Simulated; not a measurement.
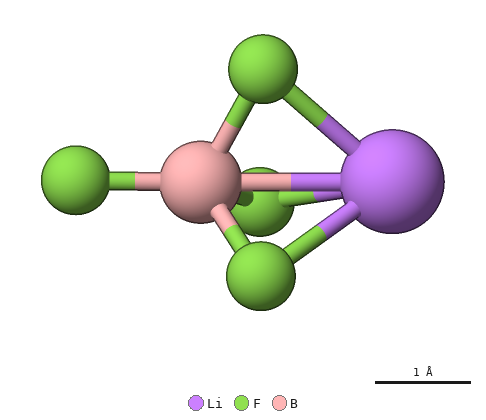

LiBF$_{4}$ (coarse preliminary run), before the relaxation. A ball-and-stick model, seen face on.

Method: RKS PBE-D4/def2-SVP.

The input:
```yaml
crystal:
  periodic: [false, false, false]
  atoms:
    - {symbol: Li, position_ang: [0.012800, 0.024200, -1.580000]}
    - {symbol: F, position_ang: [0.741600, 1.034600, -0.196100]}
    - {symbol: B, position_ang: [-0.004700, -0.009100, 0.435300]}
    - {symbol: F, position_ang: [-1.267200, 0.120200, -0.208700]}
    - {symbol: F, position_ang: [0.527700, -1.163100, -0.200800]}
    - {symbol: F, position_ang: [-0.010200, -0.006700, 1.750400]}
basis:
  gaussian: {orbitals: def2-SVP}
hamiltonian: {xc: pbe, dispersion: d4}
relax: {f_tol: 0.03, max_steps: 250}
```

Run as
```bash
dft run in.yaml --threads 4 --pin off --events-out ev --progress --plain --max-ram 9574MiB
```

What does the optimiser find from here?

Over 4 geometry steps the energy falls by 0.066 eV. The largest force component goes from 1.3 to 0.017 eV/Å. The largest moves after the best rigid fit, 0.033 Å, are those of Li1 and F2. Largest moves by element: Li 0.033 Å, F 0.032 Å, B 0.006 Å. Some distances before and after: Li1–F2 1.862 → 1.919 Å, Li1–F4 1.878 → 1.920 Å, Li1–B3 2.016 → 2.046 Å, Li1–F5 1.891 → 1.920 Å. Cost: 3.1 s on 4 threads of Arm Neoverse V2, with other jobs on the host.

Final geometry:

```xyz
6

Li    0.0106    0.0114   -1.6102
F     0.7587    1.0612   -0.1888
B    -0.0029   -0.0031    0.4358
F    -1.2954    0.1272   -0.2083
F     0.5405   -1.1848   -0.2050
F    -0.0115   -0.0118    1.7767
```
